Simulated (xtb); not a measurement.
**C2H8BOSi (charge −1): frequency calculation (part 2 of 2)**

The same run, continued: C2H8BOSi, charge −1; GFN2-xTB (xtb 6.7.1 later snapshot). The geometry was optimised with GFN2-xTB. The settings are looser than a standard set-up, so the numbers are not reference values.

Geometry of the input (Å):
```
C  -1.6590  1.6576  0.8822
C  -0.8222  0.6861  0.5526
B  0.7214  0.8222  0.1058
O  1.1365  -0.3738  -0.7056
Si 0.9171  -1.8982  -0.9175
H  -1.3547  2.6955  0.8485
H  -2.6855  1.4953  1.2089
H  -1.2076  -0.3339  0.6126
H  1.4239  0.8544  1.1031
H  0.9130  1.7994  -0.5857
H  -0.4211  -2.3073  -1.4229
H  1.8987  -2.3217  -1.9458
H  1.1394  -2.7756  0.2637
```

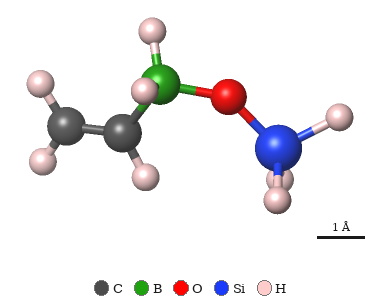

Figure 1. The structure as given in the input (ball-and-stick view, seen at a tilt).

### Log, continued
```
 ---------------------------------------------------------------------------
     1   6      3.972 --     2      1.977     6      0.978     7      0.972
     2   6      3.901 --     1      1.977     8      0.972     3      0.918
     3   5      3.510 --     2      0.918    10      0.915     9      0.900
                             4      0.725
     4   8      2.349 --     5      1.514     3      0.725
     5  14      4.172 --     4      1.514    13      0.872    11      0.870
Molecule has no symmetry elements
It seems to be the C1 point group
                            12      0.862
     6   1      0.999 --     1      0.978
     7   1      0.997 --     1      0.972
     8   1      0.999 --     2      0.972
     9   1      0.952 --     3      0.900
    10   1      0.955 --     3      0.915
    11   1      0.968 --     5      0.870
    12   1      0.962 --     5      0.862
    13   1      0.969 --     5      0.872
 ---------------------------------------------------------------------------

Topologies differ in total number of bonds
Writing topology from bond orders to xtbtopo.mol

molecular dipole:
                 x           y           z       tot (Debye)
 q only:       -0.808      -0.171       0.248
   full:       -1.049      -0.263       0.314       2.862
molecular quadrupole (traceless):
                xx          xy          yy          xz          yz          zz
 q only:       -0.431       4.026      -3.925       3.716      -4.926       4.356
  q+dip:        1.542       3.902      -5.447       3.152      -6.459       3.905
   full:        0.855       3.299      -5.361       3.149      -5.327       4.506

           -------------------------------------------------
          |               Frequency Printout                |
           -------------------------------------------------
 projected vibrational frequencies (cm⁻¹)
eigval :       -0.00    -0.00    -0.00    -0.00    -0.00     0.00
eigval :      -50.17    47.42    96.81   105.67   256.09   360.59
eigval :      451.75   611.99   624.58   668.77   815.12   819.67
eigval :      845.10   857.10   864.53   882.34   969.41  1031.15
eigval :     1058.09  1082.79  1206.42  1234.63  1284.86  1440.81
eigval :     1673.84  1982.92  2013.03  2079.82  2159.82  2256.79
eigval :     2935.41  2963.32  3060.61
 reduced masses (amu)
    1:      4.41    2:      5.06    3:      3.12    4:      5.36    5:      4.35    6:      5.83
    7:      1.25    8:      2.17    9:      2.07   10:      3.21   11:      2.73   12:      2.74
   13:      1.58   14:      1.28   15:      1.59   16:      1.83   17:      1.06   18:      2.55
   19:      1.75   20:      1.07   21:      1.31   22:      1.12   23:      1.06   24:      1.36
   25:      1.11   26:      1.42   27:      1.77   28:      2.13   29:      1.29   30:      1.13
   31:      6.54   32:      1.04   33:      1.05   34:      1.02   35:      1.09   36:      1.05
   37:      1.07   38:      1.09   39:      1.07
 IR intensities (km·mol⁻¹)
    1:      5.90    2:      2.81    3:      1.61    4:     12.77    5:     12.01    6:      4.12
    7:      0.85    8:      0.46    9:      0.52   10:      0.66   11:      0.37   12:      0.16
   13:      1.95   14:     88.21   15:     70.77   16:    122.35   17:    260.80   18:      4.40
   19:      8.19   20:    245.80   21:     27.53   22:    375.48   23:      3.96   24:     21.02
   25:      4.58   26:    490.16   27:    340.16   28:     62.46   29:      3.44   30:     17.73
   31:      2.62   32:    617.51   33:    663.10   34:    286.63   35:    514.19   36:    367.73
   37:    177.13   38:    236.42   39:    124.26
 Raman intensities (Ä⁴*amu⁻¹)
    1:      0.00    2:      0.00    3:      0.00    4:      0.00    5:      0.00    6:      0.00
    7:      0.00    8:      0.00    9:      0.00   10:      0.00   11:      0.00   12:      0.00
   13:      0.00   14:      0.00   15:      0.00   16:      0.00   17:      0.00   18:      0.00
   19:      0.00   20:      0.00   21:      0.00   22:      0.00   23:      0.00   24:      0.00
   25:      0.00   26:      0.00   27:      0.00   28:      0.00   29:      0.00   30:      0.00
   31:      0.00   32:      0.00   33:      0.00   34:      0.00   35:      0.00   36:      0.00
   37:      0.00   38:      0.00   39:      0.00
 output can be read by thermo (or use thermo option).
 writing <g98.out> molden fake output.
 recommended (thermochemical) frequency scaling factor: 1.0
           -------------------------------------------------
          |             Thermodynamic Functions             |
           -------------------------------------------------

c1  symmetry found (for desy threshold:  0.10E+00) used in thermo

          ...................................................
          :                      SETUP                      :
          :.................................................:
          :  # frequencies                          32      :
          :  # imaginary freq.                       1      :
          :  linear?                             false      :
          :  only rotor calc.                    false      :
          :  symmetry                               c1      :
          :  rotational number                       1      :
          :  scaling factor                  1.0000000      :
          :  rotor cutoff                   50.0000000 cm⁻¹ :
          :  imag. cutoff                  -20.0000000 cm⁻¹ :
          :.................................................:

    mode    ω/cm⁻¹     T·S(HO)/kcal·mol⁻¹    T·S(FR)/kcal·mol⁻¹   T·S(vib)
   ------------------------------------------------------------------------
       1     47.42    -1.46755 ( 44.72%)    -1.07177 ( 55.28%)    -1.24877
       2     96.81    -1.04873 ( 93.36%)    -0.86057 (  6.64%)    -1.03624
       3    105.67    -0.99791 ( 95.23%)    -0.83467 (  4.77%)    -0.99012
       4    256.09    -0.50335 ( 99.85%)    -0.57254 (  0.15%)    -0.50345
   ------------------------------------------------------------------------

   temp. (K)  partition function   enthalpy   heat capacity  entropy
                                   cal/mol     cal/K/mol   cal/K/mol   J/K/mol
 298.15  VIB   83.9                 2761.761     18.305     17.265
         ROT  0.158E+06              888.727      2.981     26.768
         INT  0.133E+08             3650.488     21.286     44.033
         TR   0.248E+26             1481.212      4.968     39.302
         TOT                        5131.7008    26.2542    83.3354   348.6755

       T/K    H(0)-H(T)+PV         H(T)/Eh          T*S/Eh         G(T)/Eh
   ------------------------------------------------------------------------
    298.15    0.817789E-02    0.964370E-01    0.395954E-01    0.568417E-01
   ------------------------------------------------------------------------

         :::::::::::::::::::::::::::::::::::::::::::::::::::::
         ::                  THERMODYNAMIC                  ::
         :::::::::::::::::::::::::::::::::::::::::::::::::::::
         :: total free energy         -15.596435993925 Eh   ::
         ::.................................................::
         :: total energy              -15.653277654688 Eh   ::
         :: zero point energy           0.088259130053 Eh   ::
         :: G(RRHO) w/o ZPVE           -0.031417469290 Eh   ::
         :: G(RRHO) contrib.            0.056841660763 Eh   ::
         :::::::::::::::::::::::::::::::::::::::::::::::::::::
imag cut-off (cm-1) :    5.00
 found            1  significant imaginary frequency
 writing imag mode distorted coords to xtbhess.xyz
 for further optimization.

           -------------------------------------------------
          | TOTAL ENERGY              -15.653277654688 Eh   |
          | TOTAL ENTHALPY            -15.556840638905 Eh   |
          | TOTAL FREE ENERGY         -15.596435993925 Eh   |
          | GRADIENT NORM               0.000048727121 Eh/α |
          | HOMO-LUMO GAP               4.590900324140 eV   |
           -------------------------------------------------

------------------------------------------------------------------------
------------------------------------------------------------------------
 total:
 *  cpu-time:     0 d,  0 h,  0 min,  0.372 sec
 * ratio c/w:     1.000 speedup
 SCF:
 *  cpu-time:     0 d,  0 h,  0 min,  0.006 sec
 * ratio c/w:     1.000 speedup
 analytical hessian:
 *  cpu-time:     0 d,  0 h,  0 min,  0.356 sec
 * ratio c/w:     1.000 speedup
```

### File vibspectrum
```
$vibrational spectrum
#  mode     symmetry     wave number   IR intensity    selection rules
#                         cm**(-1)      (km*mol⁻¹)        IR
     1                      -0.00         0.00000          -
     2                      -0.00         0.00000          -
     3                      -0.00         0.00000          -
     4                      -0.00         0.00000          -
     5                      -0.00         0.00000          -
     6                       0.00         0.00000          -
     7        a            -50.17         0.84811         YES
     8        a             47.42         0.46030         YES
     9        a             96.81         0.51681         YES
    10        a            105.67         0.65791         YES
    11        a            256.09         0.36979         YES
    12        a            360.59         0.16261         YES
    13        a            451.75         1.94864         YES
    14        a            611.99        88.21476         YES
    15        a            624.58        70.77202         YES
    16        a            668.77       122.35485         YES
    17        a            815.12       260.80030         YES
    18        a            819.67         4.39922         YES
    19        a            845.10         8.18953         YES
    20        a            857.10       245.79788         YES
    21        a            864.53        27.52859         YES
    22        a            882.34       375.48432         YES
    23        a            969.41         3.96485         YES
    24        a           1031.15        21.01973         YES
    25        a           1058.09         4.57602         YES
    26        a           1082.79       490.16497         YES
    27        a           1206.42       340.16256         YES
    28        a           1234.63        62.46292         YES
    29        a           1284.86         3.44247         YES
    30        a           1440.81        17.73383         YES
    31        a           1673.84         2.61521         YES
    32        a           1982.92       617.50576         YES
    33        a           2013.03       663.10244         YES
    34        a           2079.82       286.62783         YES
    35        a           2159.82       514.18503         YES
    36        a           2256.79       367.72670         YES
    37        a           2935.41       177.12531         YES
    38        a           2963.32       236.41962         YES
    39        a           3060.61       124.25734         YES
$end
```

### Standard error
```
normal termination of xtb
```

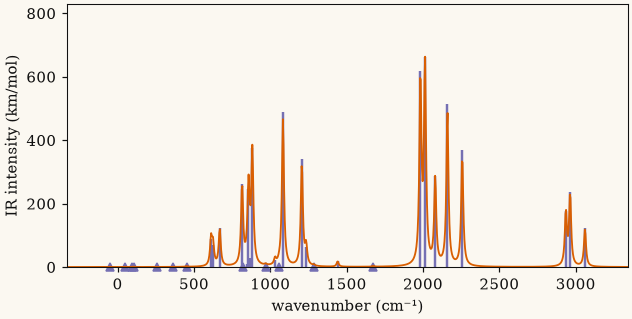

Figure 2. Harmonic infrared spectrum, unscaled: sticks (degenerate modes added up, dark ones marked on the axis) with a Lorentzian envelope of 16 cm⁻¹ full width, scaled to the tallest stick; imaginary modes are drawn at negative wavenumbers. 33 modes from 50i to 3061 cm⁻¹, 1 imaginary beyond 8i (50i cm⁻¹): not a clean minimum; so soft a mode can be a shallow saddle, an incomplete relaxation or noise of the force constants. The strongest line is at 2013 cm⁻¹ (663 km/mol).

### Results in brief

```json
{"quantity": "outcome", "value": "converged"}
{"quantity": "electrons treated", "value": "30"}
{"quantity": "total energy", "value": "−15.653278 hartree"}
{"quantity": "dispersion energy", "value": "−0.010032 hartree"}
{"quantity": "basis functions", "value": "34"}
{"quantity": "HOMO", "value": "−5.03 eV"}
{"quantity": "LUMO", "value": "−0.44 eV"}
{"quantity": "zero-point energy", "value": "0.088259 hartree"}
{"quantity": "wavenumbers, lowest and highest", "value": "50i and 3061 cm⁻¹"}
{"quantity": "hardware", "value": "1 thread of Arm Neoverse V1, 24 GiB of memory available, shared host"}
{"quantity": "peak memory", "value": "0.074 GiB"}
```

Settings noted for this run: method = gfn2-xtb; task = frequencies; x = {"hess_step": 0.1}; geo = {"prev": "A"}. These settings are looser than, or depart from, a standard set-up, so the numbers are not reference values for this system.
